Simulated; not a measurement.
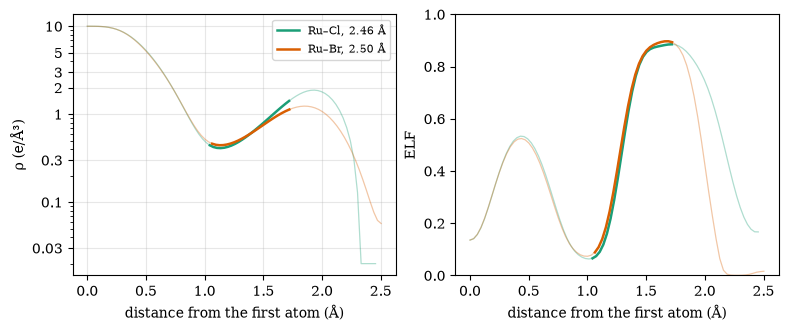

The picture shows: RuBrCl (slab). Valence electron density and ELF along straight lines between neighbouring atoms. Thin, pale parts lie inside the atomic spheres.

Started from the 1T monolayer (Janus) prototype, which need not be the ambient phase; computed without spin polarisation.

All numbers below come from DFT, r2SCANh, plane waves, PAW.

In a PAW calculation such maps are meaningful between the atoms, not at the nuclei.

**Compare the contacts.**

Ru–Cl (2.46 Å): ρ is about 0.44 e/Å³ halfway; the ELF peaks at about 0.90 in the valence shell of Cl, 0.7 Å from its nucleus, and is about 0.30 at the midpoint.
Ru–Br (2.50 Å): ρ is about 0.48 e/Å³ halfway; the ELF is about 0.40 at the midpoint.

Run time: the r2SCANh single point behind this (3 atoms in its input) took 3.3 min of wall time on 4 threads of Arm Neoverse V1, with a peak memory of 3.3 GiB. The host was shared, so the time is rough. The program was a development build.
